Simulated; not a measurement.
## Magnetic state of 1 ML Cr on Nb(001), 2 substrate layers from several starts

Does 1 ML Cr on Nb(001), 2 substrate layers prefer parallel or opposed moments?

Main program and level: unnamed code; LDA; plane-wave spin-polarised DFT, collinear, PAW, self-consistent single point; PAW set soft_1.

### Step 1. Starting point

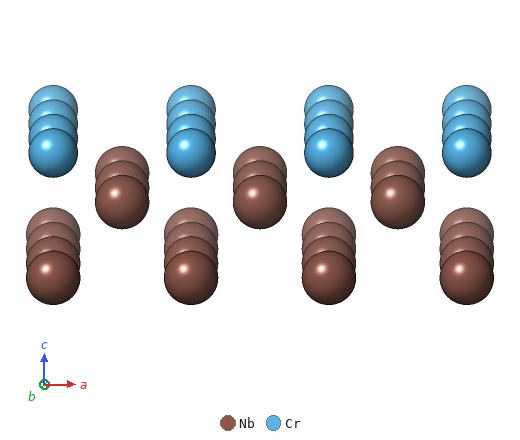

The starting structure, seen nearly edge on (niobium brown, chromium blue). 3×3×1 cells are drawn. Some periodic images of atoms are drawn too.

The cell holds 3 atoms: 2 Nb and 1 Cr. Its edges and angles: a = 3.328 Å, b = 3.328 Å, c = 17.030 Å, α = 90.0°, β = 90.0°, γ = 90.0°. pseudomorphic film on a typed substrate lattice, hard-sphere layer spacings, unrelaxed, 14 A of vacuum. Vacuum lies along c.

### Step 2. Run 1 (ferro +)

A self-consistent run from these starting moments shows which magnetic state they lead to.

All moments start parallel, the simplest order.

Input file input.yaml:

```yaml
crystal:
  lattice:
    - [3.3279, 0.0, 0.0]
    - [0.0, 3.3279, 0.0]
    - [0.0, 0.0, 17.030152]
  atoms:
    - { symbol: Nb, position: [0.0, 0.0, 0.411036] }
    - { symbol: Nb, position: [0.5, 0.5, 0.508742] }
    - { symbol: Cr, position: [0.0, 0.0, 0.588964], spin: 2.5 }
magnetization:
  spin_polarized: true
kpoints:
  mp_grid: { grid: [10, 10, 1] }
hamiltonian:
  xc: lda
  pseudopotentials: { kind: paw, paw: { folder: soft_1 }, xc_functional: pbe }
scf:
  occupations: { method: fermi_dirac, width: 0.1 }
  lower_state_search: "off"
checkpoint:
  write: ground.run
  compress: false
  write_wavefunctions: false
  write_every: 100000
```

Command:

```sh
$ dft run input.yaml --threads 4 --pin off --max-ram 8192MiB --backend cpu --events-out ev --progress --plain --runs-dir out
```

Numbers of over 12 decimals in the logs are rounded to 6 here.

The log of the run:

```text
Engine: dft, aarch64-unknown-linux-gnu
Pseudopotentials: kind: paw
Pseudopotential: Nb, paw, valence charge 13, recommended cutoff 420 eV (normal), soft_1/Nb.paw
Pseudopotential: Cr, paw, valence charge 14, recommended cutoff 420 eV (normal), soft_1/Cr.paw
Functional definition: SPW92
  exchange = slater_x
  correlation = pw_c
Crystal: 3 atoms, lattice volume = 188.608 Å³
Basis set: ecut = 420 eV, 3721 PW (Γ)
Bands: 26, of which v1, the nominal top of the filled ones, is band 20 counted from 1 (19 counted from 0)
Symmetry: 8 space group operations
Space group: P4mm (ITA 99), of the structure as read, at distance tolerance 5.7e-5 Å
Magnetic group: BNS 99.163 (UNI 823), of the structure as read, at distance tolerance 5.7e-5 Å
k-points: 21 of 100
Non-local potential: Nb, projectors of the file, l = 0: 3, l = 1: 2, l = 2: 2, l = 3: 1
Non-local potential: Cr, projectors of the file, l = 0: 3, l = 1: 2, l = 2: 3, l = 3: 1
PAW form: soft (Blöchl's): semilocal exchange-correlation on the pseudo side does not see the compensation charge
PAW frozen core: Nb, regenerated for the run's functional, and the local potential with it (the file was generated under x = pbe(κ = 0.804, μ = 0.219515), c = pbe(β = 0.066725))
PAW frozen core: Cr, regenerated for the run's functional, and the local potential with it (the file was generated under x = pbe(κ = 0.804, μ = 0.219515), c = pbe(β = 0.066725))
PAW one-centre angular grid: Nb, 590 points (default); XC on 64 Gauss nodes
PAW one-centre angular grid: Cr, 590 points (default); XC on 64 Gauss nodes
Initial density: superposition of atomic densities (neutral atoms: chi_scale 0, normalization atom)
Starting moments: Σ|m| = 2.5 μB on 1 of 3 sites
Initial wavefunctions: pseudopotential atomic-orbital guess
Functional: x = slater, c = lda
SCF iter   1: F=—  HF=-12208.124447 eV  |F-HF|=—  |Δ(HF+E_count)|=         —  Δρ=8.16e-2 (↑8.16e-2 ↓2.95e-2)  dr2=4.16e1  dr2_m=1.81e0  M=1.167 μB ∫|m|=1.814 μB  β_m=0.30  ethr=3.10e-3  ⟨swp⟩=7.4  Hψ=5174  notcnv=0
preconditioner: auto → LDOS  [metal: Δε(μ)=0.032 eV  Ē_g=3.772 eV  σ=0.100 eV  W_gap=0.08  n_scr=30 (ndim 8)  ℏωp=10.8 eV  f_vac=0.580  D(μ)=4.16/eV (n_scr^D=22)]
spin=Collinear: LDOS preconditioning applied to the charge; magnetization (m = ρ↑ − ρ↓) channel mixes plain (no charge-response kernel on spin).
SCF iter   2: F=—  HF=-12204.404823 eV  |F-HF|=—  |Δ(HF+E_count)|=    3.72e0  Δρ=3.68e-2 (↑3.68e-2 ↓1.87e-2)  dr2=1.08e1  dr2_m=2.97e-1  M=1.468 μB ∫|m|=2.303 μB  β_m=0.30  ethr=3.10e-3  ⟨swp⟩=3.1  Hψ=2605  notcnv=0
SCF iter   3: F=—  HF=-12203.363983 eV  |F-HF|=—  |Δ(HF+E_count)|=    1.04e0  Δρ=9.94e-3 (↑9.94e-3 ↓9.38e-3)  dr2=1.28e0  dr2_m=3.86e-2  M=1.887 μB ∫|m|=2.767 μB  β_m=1.00  ethr=3.10e-3  ⟨swp⟩=3.9  Hψ=2709  notcnv=0
SCF iter   4: F=—  HF=-12203.465034 eV  |F-HF|=—  |Δ(HF+E_count)|=   1.01e-1  Δρ=1.70e-2 (↑1.70e-2 ↓1.04e-2)  dr2=2.40e0  dr2_m=2.93e-2  M=1.642 μB ∫|m|=2.827 μB  β_m=0.30  ethr=3.10e-3  ⟨swp⟩=2.4  Hψ=1987  notcnv=0
SCF iter   5: F=—  HF=-12203.309909 eV  |F-HF|=—  |Δ(HF+E_count)|=   1.55e-1  Δρ=5.33e-3 (↑2.06e-3 ↓5.33e-3)  dr2=1.35e-1  dr2_m=9.52e-3  M=1.827 μB ∫|m|=3.012 μB  β_m=1.00  ethr=3.10e-3  ⟨swp⟩=2.2  Hψ=1537  notcnv=0
SCF iter   6: F=—  HF=-12203.314054 eV  |F-HF|=—  |Δ(HF+E_count)|=   4.15e-3  Δρ=4.67e-3 (↑4.67e-3 ↓1.78e-3)  dr2=3.08e-2  dr2_m=1.70e-2  M=1.923 μB ∫|m|=3.176 μB  β_m=1.00  ethr=3.38e-4  ⟨swp⟩=1.9  Hψ=1474  notcnv=0
SCF iter   7: F=—  HF=-12203.315882 eV  |F-HF|=—  |Δ(HF+E_count)|=   1.83e-3  Δρ=2.65e-3 (↑2.65e-3 ↓7.18e-4)  dr2=1.66e-2  dr2_m=3.85e-3  M=1.966 μB ∫|m|=3.259 μB  β_m=1.00  ethr=7.69e-5  ⟨swp⟩=1.7  Hψ=1197  notcnv=0
SCF iter   8: F=—  HF=-12203.322900 eV  |F-HF|=—  |Δ(HF+E_count)|=   7.02e-3  Δρ=9.81e-4 (↑7.00e-4 ↓9.81e-4)  dr2=5.85e-3  dr2_m=1.29e-4  M=1.961 μB ∫|m|=3.289 μB  β_m=1.00  ethr=4.15e-5  ⟨swp⟩=2.1  Hψ=1536  notcnv=0
SCF iter   9: F=—  HF=-12203.329729 eV  |F-HF|=—  |Δ(HF+E_count)|=   6.83e-3  Δρ=1.96e-3 (↑1.96e-3 ↓5.43e-4)  dr2=7.53e-3  dr2_m=2.57e-3  M=2.005 μB ∫|m|=3.344 μB  β_m=1.00  ethr=1.46e-5  ⟨swp⟩=2.0  Hψ=1393  notcnv=0
SCF iter  10: F=—  HF=-12203.332027 eV  |F-HF|=—  |Δ(HF+E_count)|=   2.30e-3  Δρ=5.27e-4 (↑5.27e-4 ↓3.71e-4)  dr2=1.75e-4  dr2_m=3.42e-4  M=2.015 μB ∫|m|=3.371 μB  β_m=1.00  ethr=1.46e-5  ⟨swp⟩=1.5  Hψ=1193  notcnv=0
[...]
spin-set hold released at iteration 13 (site moments contracting): the magnetisation degrees of freedom join the quasi-Newton model from the next iteration; the mixer history was flushed
[...]
SCF iter  23: F=-12203.340634 eV  HF=-12203.340634 eV  |F-HF|=3.25e-8  |Δ(HF+E_count)|=   2.23e-9  Δρ=2.19e-6 (↑2.19e-6 ↓6.89e-7)  dr2=3.34e-8  dr2_m=1.04e-9  M=2.100 μB ∫|m|=3.514 μB  β_m=1.00  ethr=1.00e-12  ⟨swp⟩=1.0  Hψ=3727  notcnv=0  κ⁻¹=1.0e0(r=1)
iter 24 met the thresholds in force, and the SCF goes on: an eigenvalue changes by 29.57 meV, over its tolerance of 1.00 meV (output.eigenvalues, Limitations)
SCF iter  24: F=-12203.340634 eV  HF=-12203.340634 eV  |F-HF|=9.20e-8  |Δ(HF+E_count)|=  9.13e-10  Δρ=1.29e-6 (↑1.27e-6 ↓1.29e-6)  dr2=9.44e-8  dr2_m=4.38e-10  M=2.100 μB ∫|m|=3.514 μB  β_m=1.00  ethr=1.00e-12  ⟨swp⟩=1.0  Hψ=3520  notcnv=0  κ⁻¹=2.0e-2(r=2)
iter 25 met the thresholds in force, and the SCF goes on: an eigenvalue changes by 1.41 meV, over its tolerance of 1.00 meV (output.eigenvalues, Limitations)
SCF iter  25: F=-12203.340634 eV  HF=-12203.340634 eV  |F-HF|=2.19e-9  |Δ(HF+E_count)|=   2.03e-9  Δρ=7.04e-7 (↑7.04e-7 ↓3.06e-7)  dr2=2.49e-9  dr2_m=2.15e-10  M=2.100 μB ∫|m|=3.514 μB  β_m=1.00  ethr=1.00e-12  ⟨swp⟩=1.0  Hψ=3938  notcnv=0  κ⁻¹=1.6e-3(r=3)
iter 26 met the thresholds in force, and the SCF goes on: an eigenvalue changes by 2.93 meV, over its tolerance of 1.00 meV (output.eigenvalues, Limitations)
SCF iter  26: F=-12203.340634 eV  HF=-12203.340634 eV  |F-HF|=3.10e-9  |Δ(HF+E_count)|=  1.02e-10  Δρ=5.21e-7 (↑2.61e-7 ↓5.21e-7)  dr2=3.44e-9  dr2_m=1.47e-10  M=2.100 μB ∫|m|=3.514 μB  β_m=1.00  ethr=1.00e-12  ⟨swp⟩=1.0  Hψ=3445  notcnv=0  κ⁻¹=2.6e-4(r=4)
iter 27 met the thresholds in force, and the SCF goes on: an eigenvalue changes by 1.07 meV, over its tolerance of 1.00 meV (output.eigenvalues, Limitations)
SCF iter  27: F=-12203.340634 eV  HF=-12203.340634 eV  |F-HF|=2.87e-10  |Δ(HF+E_count)|=  8.00e-11  Δρ=2.64e-7 (↑1.47e-7 ↓2.64e-7)  dr2=3.85e-10  dr2_m=4.95e-11  M=2.100 μB ∫|m|=3.514 μB  β_m=1.00  ethr=1.00e-12  ⟨swp⟩=1.0  Hψ=3079  notcnv=0  κ⁻¹=1.6e-4(r=5)
SCF iter  28: F=-12203.340634 eV  HF=-12203.340634 eV  |F-HF|=8.37e-11  |Δ(HF+E_count)|=  6.55e-11  Δρ=9.60e-8 (↑9.60e-8 ↓5.97e-8)  dr2=9.73e-11  dr2_m=3.47e-12  M=2.100 μB ∫|m|=3.514 μB  ethr=1.00e-12  ⟨swp⟩=1.0  Hψ=3201  notcnv=0
SCF 1 converged in 28 iterations: F = -12203.340634 eV  dr2 = 9.73e-11
  greatest PAW one-centre occupation: 1.001 electrons in one spin orbital (limit 2), on the Cr atom at site 2 (counted from 0), in its partial waves of l = 0
SCF converged after 28 iterations
an eigenvalue changed by more than its tolerance at an iteration that met the thresholds in force, so the SCF went on 7 times, its first undamped step at iteration 22: the last check found none over its tolerance
Magnetization: 2.0998 μB (21.0499 up, 18.9501 down)
Absolute magnetization: 3.5138 μB (∫|ρ↑−ρ↓|, with the PAW one-centre terms)
Spin contamination: 0.5762 ħ² per cell (⟨S²⟩ above its minimum at these occupations)
Per-site moments (μB) at R_I (Å): [(-0.203431, 1.188843), (-0.337182, 1.122420), (2.518680, 1.122420)]
Free energy (F): -12203.340634 eV
Harris-Foulkes:  -12203.340634 eV  (|F-HF|=8.37e-11)
Internal energy: -12203.170551 eV  (E = F + TS)
E sigma→0 (E₀):  -12203.255593 eV
Entropy (-TS):   -0.170082 eV (-56.694 meV/atom)
Fermi energy:    1.744182 eV
--- Per-component energies (eV) ---
  E_band       = -939.552915
  E_kinetic    = 1036.916001
  E_local      = -22968.776870  (includes V_loc(G=0)·N_el)
  E_nonlocal   = 252.393583
  E_hartree    = 10897.525178
  E_xc         = -435.623841
  E_vxc        = -536.322099  (∫ρ·V_xc dr)
  E_paw        = -7115.825630  (= ΣΔE_a)
  E_vpaw       = -518.815373  (= ΣTr[D̂ρ^β])
  E_aug_tail   = 0.000907  (compensation charges beyond the density's cutoff)
  E_ewald      = 6129.003608
  E_core_change = 1.216513  (= ΣΔE_core)
  E_smearing   = -0.170082  (= −TS)
  E_closure    = -0.000000  (closes the sum)
  Σ components = -12203.340634   (vs F -12203.340634, Δ=0.00e0)
```

Wall time 10 s (4 threads of Arm Neoverse V2, shared host); peak memory 0.45 GiB.

Site moment by atom:

```csv
atom,site moment (μB)
Nb1,-0.20
Nb2,-0.34
Cr3,2.52
```

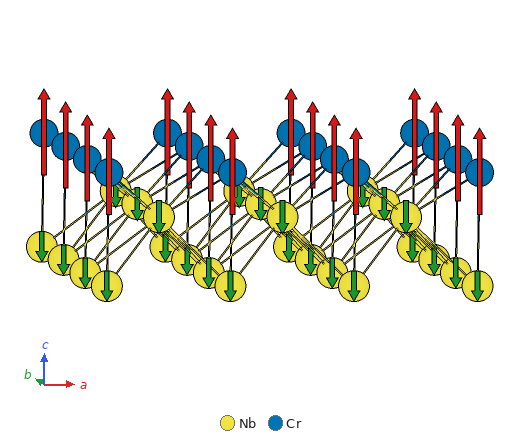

Site moment as arrows, the longest 2.52 μB. Up and down stand for the sign. Arrows give size and sign along the axis of quantisation, drawn up and down the page. Each arrow also spans its atom, so small moments look longer than they are. The two directions have two colours. 3×3×1 cells are drawn. Some periodic images of atoms are drawn too.

The run ends ferromagnetic, with moments up to 2.52 μB.

### Step 3. Order 2, typed as antiferro q=(1/2,1/2,0) +−

Wavevectors q are in fractions of the reciprocal vectors of the first cell as typed.

Opposed moments come next; the k mesh has the same density, so that energies compare.

This order needs a doubled cell of 6 atoms.

input.yaml, the sections that differ from step 2:

```yaml
crystal:
  lattice:
    - [6.6558, 0.0, 0.0]
    - [3.3279, 3.3279, 0.0]
    - [0.0, 0.0, 17.030152]
  atoms:
    - { symbol: Nb, position: [0.0, 0.0, 0.411036] }
    - { symbol: Nb, position: [0.5, 0.0, 0.411036] }
    - { symbol: Nb, position: [0.0, 0.5, 0.508742] }
    - { symbol: Nb, position: [0.5, 0.5, 0.508742] }
    - { symbol: Cr, position: [0.0, 0.0, 0.588964], spin: 2.5 }
    - { symbol: Cr, position: [0.5, 0.0, 0.588964], spin: -2.5 }
kpoints:
  mp_grid: { grid: [5, 10, 1] }
# magnetization, hamiltonian, scf, checkpoint: as in step 2
```

The log of the run:

```text
[...]
Crystal: 6 atoms, lattice volume = 377.215 Å³
Basis set: ecut = 420 eV, 7361 PW (Γ)
Bands: 51, of which v1, the nominal top of the filled ones, is band 40 counted from 1 (39 counted from 0)
[... 1 set-up line left out ...]
[...]
k-points: 12 of 50
[...]
Starting moments: Σ|m| = 5 μB on 2 of 6 sites
Starting magnetic order: antiferromagnet; a translation exchanges its spin sublattices: spin-degenerate at every k-point
[...]
the translation (0.5, 0, 0) carries every atom to within crystal.symmetry.tolerance of an atom of its element with the starting moment reversed, but both spin channels are solved: the dense FFT box has an odd point count along it
SCF iter   1: F=—  HF=-24416.121786 eV  |F-HF|=—  |Δ(HF+E_count)|=         —  Δρ=6.41e-2 (↑6.41e-2 ↓6.41e-2)  dr2=8.97e1  dr2_m=4.04e0  M=-0.000 μB ∫|m|=3.050 μB  β_m=0.30  ethr=3.10e-3  ⟨swp⟩=10.2  Hψ=5634  notcnv=0
[...]
SCF iter  24: F=-24406.439597 eV  HF=-24406.439597 eV  |F-HF|=9.18e-9  |Δ(HF+E_count)|=   4.61e-9  Δρ=4.76e-7 (↑4.01e-7 ↓4.76e-7)  dr2=9.73e-9  dr2_m=7.02e-11  M=-0.000 μB ∫|m|=6.198 μB  ethr=2.22e-12  ⟨swp⟩=3.0  Hψ=2645  notcnv=0
SCF 1 converged in 24 iterations: F = -24406.439597 eV  dr2 = 9.73e-9
[...]
SCF converged after 24 iterations
[...]
Magnetization: -0.0000 μB (40.0000 up, 40.0000 down)
Absolute magnetization: 6.2068 μB (∫|ρ↑−ρ↓|, with the PAW one-centre terms)
[...]
Per-site moments (μB) at R_I (Å): [(-0.168172, 1.188843), (0.168171, 1.188843), (6.106586005357054e-8, 1.122420), (6.106586007308488e-8, 1.122420), (2.470341, 1.122420), (-2.470342, 1.122420)]
Free energy (F): -24406.439597 eV
[...]
Internal energy: -24406.042259 eV  (E = F + TS)
E sigma→0 (E₀):  -24406.240928 eV
Entropy (-TS):   -0.397338 eV (-66.223 meV/atom)
Fermi energy:    1.706596 eV
[...]
```

Elapsed: 19 s, on 4 threads; peak memory 0.86 GiB; 72 s of CPU time.

Site moment by atom:

```csv
atom,site moment (μB)
Nb1,-0.17
Nb2,0.17
Nb3,0.00
Nb4,0.00
Cr5,2.47
Cr6,-2.47
```

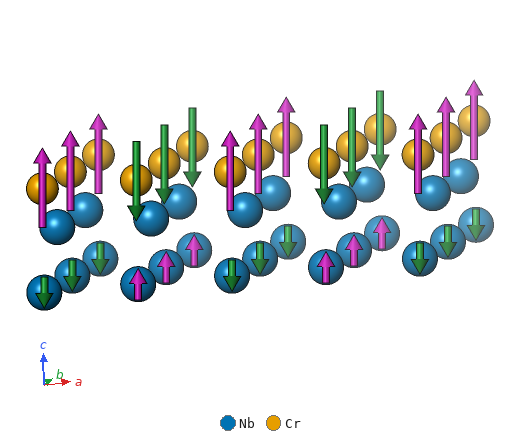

Site moment as arrows, the longest 2.47 μB. Up and down stand for the sign. Arrows give size and sign along the axis of quantisation, drawn up and down the page. Each arrow also spans its atom, so small moments look longer than they are. The two directions have two colours. 2×2×1 cells are drawn. Some periodic images of atoms are drawn too.

The run ends antiferromagnetic, with moments up to 2.47 μB, 40.3 meV an atom above the first run in free energy.

### Step 4. Order 3, typed as antiferro q=(0,1/2,0) +−

The density is converged from the given moments; the state reached depends on that start.

This order needs a doubled cell of 6 atoms.

This run holds the same structure in another cell (a 6.656 → 3.328 Å, b 4.706 → 6.656 Å, γ 45.0 → 90.0°).

input.yaml, the sections that differ from step 3:

```yaml
crystal:
  lattice:
    - [3.3279, 0.0, 0.0]
    - [0.0, 6.6558, 0.0]
    - [0.0, 0.0, 17.030152]
  atoms:
    - { symbol: Nb, position: [0.0, 0.0, 0.411036] }
    - { symbol: Nb, position: [0.0, 0.5, 0.411036] }
    - { symbol: Nb, position: [0.5, 0.25, 0.508742] }
    - { symbol: Nb, position: [0.5, 0.75, 0.508742] }
    - { symbol: Cr, position: [0.0, 0.0, 0.588964], spin: 2.5 }
    - { symbol: Cr, position: [0.0, 0.5, 0.588964], spin: -2.5 }
kpoints:
  mp_grid: { grid: [10, 5, 1] }
# magnetization, hamiltonian, scf, checkpoint: as in step 3
```

The log of the run:

```text
[...]
Crystal: 6 atoms, lattice volume = 377.215 Å³
Basis set: ecut = 420 eV, 7393 PW (Γ)
Bands: 51, of which v1, the nominal top of the filled ones, is band 40 counted from 1 (39 counted from 0)
Symmetry: 4 space group operations
[...]
k-points: 18 of 50
[...]
Starting moments: Σ|m| = 5 μB on 2 of 6 sites
[...]
Per-site moments (μB) at R_I (Å): [(-0.257498, 1.188843), (0.257498, 1.188843), (3.294832849110267e-8, 1.122420), (3.29483285222274e-8, 1.122420), (2.546685, 1.122420), (-2.546685, 1.122420)]
Free energy (F): -24406.619901 eV
[...]
Internal energy: -24406.288313 eV  (E = F + TS)
E sigma→0 (E₀):  -24406.454107 eV
Entropy (-TS):   -0.331588 eV (-55.265 meV/atom)
Fermi energy:    1.747227 eV
[...]
[key lines of the parts left out:]
SCF converged after 28 iterations
Magnetization: 0.0000 μB (40.0000 up, 40.0000 down)
```

The job ended after 38 s (4 threads; peak memory 0.88 GiB; 2.4 min of CPU time).

Site moment by atom:

```csv
atom,site moment (μB)
Nb1,-0.26
Nb2,0.26
Nb3,0.00
Nb4,0.00
Cr5,2.55
Cr6,-2.55
```

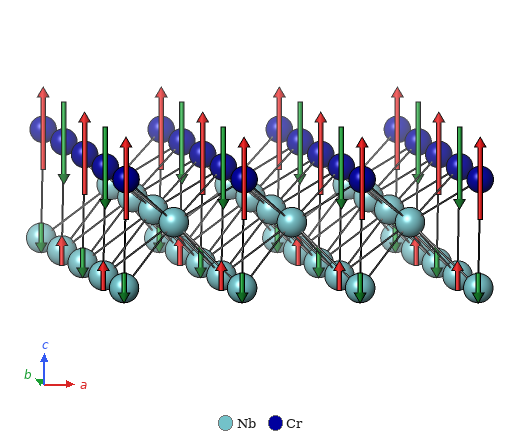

Site moment as arrows, the longest 2.55 μB. Up and down stand for the sign. Arrows give size and sign along the axis of quantisation, drawn up and down the page. Each arrow also spans its atom, so small moments look longer than they are. The two directions have two colours. 3×2×1 cells are drawn. Some periodic images of atoms are drawn too.

The run ends antiferromagnetic, with moments up to 2.55 μB, 10.2 meV an atom above the first run in free energy.

### Step 5. Energies of the orders

Lowest of the starts tried; no proof of the ground state. Ranking, by row:

```csv
typed order,final state,order kept,energy over the lowest (meV an atom),energy (meV a magnetic atom),largest moment (μB),net moment (μB a cell),atoms
ferro +,ferromagnetic,yes,0,0,2.519,2.1,3
"antiferro q=(0,1/2,0) +-",antiferromagnetic,yes,10.23,30.68,2.547,0,6
"antiferro q=(1/2,1/2,0) +-",antiferromagnetic,yes,40.28,120.8,2.47,0,6
```

### Step 6. Do the couplings give these energies?

Couplings from a run on the lowest state (constrained moments), for some of the shells:

```csv
pair,distance (Å),mean J (meV),range within the shell (meV)
Cr–Cr,3.33,9.62,0
Cr–Cr,4.71,-4.28,0
```

With E = −Σ J e·e over ordered pairs, summed pair by pair out to 6.66 Å, the orders cost (meV a magnetic atom):

```csv
typed order,self-consistent,from the couplings
ferro +,0.0,0.0
"antiferro q=(0,1/2,0) +-",30.7,4.3
"antiferro q=(1/2,1/2,0) +-",120.8,77.0
```

### Step 7. What came out

```json
{
  "lowest state found": "ferromagnetic (typed ferro +)",
  "largest site moment in that state": "2.52 μB",
  "net moment a cell in that state": "2.1 μB",
  "next state": "antiferromagnetic, 30.7 meV a magnetic atom higher"
}
```

Of the runs that finished, the ferromagnetic state from the start «ferro +» lies lowest, with moments up to 2.52 μB, 31 meV a magnetic atom below the next, an antiferromagnetic state. The moments on Cr change by no more than 3 % between the orders, so they keep their size. The couplings rank the orders as the self-consistent runs do; the largest miss is 43.8 meV, on an order at 121 meV.

To bear in mind: Only free energies at a smearing of 0.1 eV are compared; with states at the Fermi level the differences shift at zero width. Only the starts of this study were tried, which is no proof of the ground state: further patterns and wavevectors are not in the ranking. The self-consistent state leaves out spin–orbit coupling, though moments sit on 4d or 5d atoms. The program's own search for lower states was off in the run that this rests on.

[Logs and program files are shortened in this print: banners, set-up blocks, solver, clock and traceback lines can be left out without a mark of their own.]

[Logs are printed without paths, hosts, clocks, repeated set-up lines and the standing remarks that a program may print on its own settings, such as how far it seeks lower states.]

[Hosts, paths, dates, database ids (printed as entryN), source tags and the programs' standing remarks are cut or masked in the printed files.]

[Where a cell is said to come from a database of computed structures, the database is the Materials Project.]
